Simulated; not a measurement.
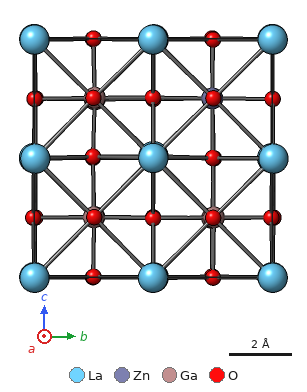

This is the input geometry for a relaxation of a defect cell of composition La$_{8}$Zn$_{2}$Ga$_{6}$O$_{24}$. The picture is a ball-and-stick view of the cell of the calculation, seen along the a axis.

The atoms of the start lie slightly off their symmetric places, so part of the fall in energy undoes that.

Method: DFT, PBEsol, PAW, plane waves.

Input file:
```yaml
crystal:
  lattice:
    - [7.729308, 0.000000, 0.000000]
    - [0.000000, 7.729308, 0.000000]
    - [0.000000, 0.000000, 7.729308]
  atoms:
    - { symbol: La, position: [0.003883, 0.001152, 0.997035] }
    - { symbol: La, position: [0.996376, 0.004185, 0.497183] }
    - { symbol: La, position: [0.998323, 0.498090, 0.996935] }
    - { symbol: La, position: [0.998552, 0.499635, 0.499966] }
    - { symbol: La, position: [0.496169, 0.999775, 0.999498] }
    - { symbol: La, position: [0.500549, 0.998575, 0.499526] }
    - { symbol: La, position: [0.499633, 0.501552, 0.998598] }
    - { symbol: La, position: [0.499412, 0.500273, 0.507781] }
    - { symbol: Zn, position: [0.250775, 0.252001, 0.252327], spin: 0.143 }
    - { symbol: Zn, position: [0.746522, 0.746994, 0.749961], spin: 0.143 }
    - { symbol: Ga, position: [0.250944, 0.253721, 0.746335] }
    - { symbol: Ga, position: [0.250291, 0.746956, 0.248067] }
    - { symbol: Ga, position: [0.248492, 0.747489, 0.750152] }
    - { symbol: Ga, position: [0.743978, 0.250005, 0.251037] }
    - { symbol: Ga, position: [0.748810, 0.254258, 0.752785] }
    - { symbol: Ga, position: [0.750270, 0.754413, 0.250783] }
    - { symbol: O, position: [0.252892, 0.246283, 0.999481], spin: 0.143 }
    - { symbol: O, position: [0.252958, 0.246100, 0.500938], spin: 0.143 }
    - { symbol: O, position: [0.244600, 0.746845, 0.002045] }
    - { symbol: O, position: [0.245593, 0.754285, 0.498709] }
    - { symbol: O, position: [0.750661, 0.248825, 0.001406] }
    - { symbol: O, position: [0.753817, 0.246388, 0.505976] }
    - { symbol: O, position: [0.747896, 0.750584, 0.997474], spin: 0.143 }
    - { symbol: O, position: [0.753604, 0.749489, 0.500098], spin: 0.143 }
    - { symbol: O, position: [0.002506, 0.251559, 0.251532], spin: 0.143 }
    - { symbol: O, position: [0.999821, 0.248048, 0.752347] }
    - { symbol: O, position: [0.001654, 0.750984, 0.248653] }
    - { symbol: O, position: [0.996483, 0.752037, 0.750745], spin: 0.143 }
    - { symbol: O, position: [0.499438, 0.247552, 0.249063], spin: 0.143 }
    - { symbol: O, position: [0.501690, 0.250405, 0.749567] }
    - { symbol: O, position: [0.503155, 0.753101, 0.248578] }
    - { symbol: O, position: [0.497953, 0.752400, 0.752261], spin: 0.143 }
    - { symbol: O, position: [0.245394, 0.004230, 0.249705], spin: 0.143 }
    - { symbol: O, position: [0.252570, 0.006126, 0.749378] }
    - { symbol: O, position: [0.250409, 0.498803, 0.250493], spin: 0.143 }
    - { symbol: O, position: [0.254063, 0.499639, 0.747425] }
    - { symbol: O, position: [0.754409, 0.995315, 0.249371] }
    - { symbol: O, position: [0.752242, 0.000925, 0.747889], spin: 0.143 }
    - { symbol: O, position: [0.751982, 0.499186, 0.246532] }
    - { symbol: O, position: [0.748870, 0.497695, 0.753731], spin: 0.143 }
  symmetry: { detect: false }
kpoints:
  mp_grid: { grid: [1, 1, 1], shift: [0.25, 0.25, 0.25] }
hamiltonian:
  xc: pbesol
magnetization:
  spin_polarized: true
scf:
  occupations: { method: fermi_dirac, width: 0.01 }
relax:
  f_tol: 0.03
  max_steps: 80
  escape_saddle: false
  adjacent_minimum: "off"
output:
  forces: true
  eigenvalues: true
  populations: true
```

Command:
```bash
dft run in.yaml --threads 7 --pin off --max-ram 13300MiB --runs-dir r --events-out ev --progress --plain
```

Predict the outcome.

The energy falls by 2.477 eV per cell of the calculation in 8 geometry steps. The largest force component goes from 1.4 to 0.0085 eV/Å. The largest moves, 0.42 Å, are those of O32, O35 and O36. O32 goes roughly along [0 −1 −1]. By element the largest moves are O 0.42 Å, La 0.19 Å, Ga 0.05 Å, Zn 0.04 Å. The cell stays as it was. Some distances before and after: La5–O32 2.703 → 3.229 Å, La1–O17 2.701 → 3.218 Å, La1–O19 2.707 → 3.202 Å, La8–O18 2.737 → 3.218 Å. Bond angles that change, for instance: Zn9–O35–Ga12 179.9° → 155.5°, Zn10–O40–Ga15 178.8° → 156.0°, Ga11–O34–Ga13 178.6° → 156.1°. The run took 2 min on 7 threads of Arm Neoverse-V2, peak memory 1.6 GiB.

Final geometry:

```
CELL_PARAMETERS angstrom
7.72931 0.00000 0.00000
0.00000 7.72931 0.00000
0.00000 0.00000 7.72931
ATOMIC_POSITIONS crystal
La 0.98352 0.99902 0.01042
La 0.98861 0.99682 0.51805
La 0.01694 0.50028 0.99036
La 0.01031 0.50021 0.48177
La 0.48957 0.00009 0.01829
La 0.48294 0.00001 0.50971
La 0.51130 0.50347 0.98206
La 0.51634 0.50128 0.48962
Zn 0.24994 0.25014 0.25003
Zn 0.74994 0.75014 0.75004
Ga 0.24994 0.25015 0.75003
Ga 0.24994 0.75015 0.25003
Ga 0.24994 0.75014 0.75003
Ga 0.74994 0.25014 0.25004
Ga 0.74994 0.25015 0.75003
Ga 0.74993 0.75015 0.25003
O 0.27909 0.29201 0.99698
O 0.22081 0.20828 0.50308
O 0.27973 0.70959 0.99912
O 0.22016 0.79071 0.50095
O 0.72222 0.21238 0.99991
O 0.77766 0.28792 0.50017
O 0.71994 0.79025 0.00569
O 0.77994 0.71007 0.49438
O 0.99740 0.29088 0.22252
O 0.99971 0.21024 0.77611
O 0.99876 0.71217 0.21997
O 0.00607 0.79080 0.78180
O 0.50248 0.20941 0.27755
O 0.50018 0.29005 0.72396
O 0.50111 0.78814 0.28010
O 0.49381 0.70949 0.71827
O 0.21884 0.99235 0.20558
O 0.29243 0.00213 0.78137
O 0.28103 0.50794 0.29447
O 0.20745 0.49816 0.71870
O 0.78936 0.00203 0.28203
O 0.71717 0.00366 0.70833
O 0.71051 0.49826 0.21806
O 0.78271 0.49663 0.79175
```

After the run, drawn alike:

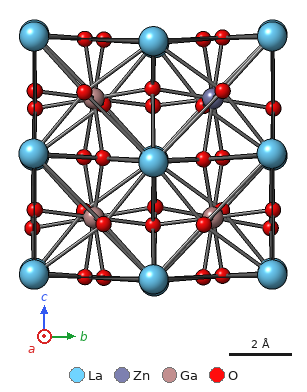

Limits of the set-up: the periodic images lie only 7.7 Å apart, so the values are limited by the cell's size.
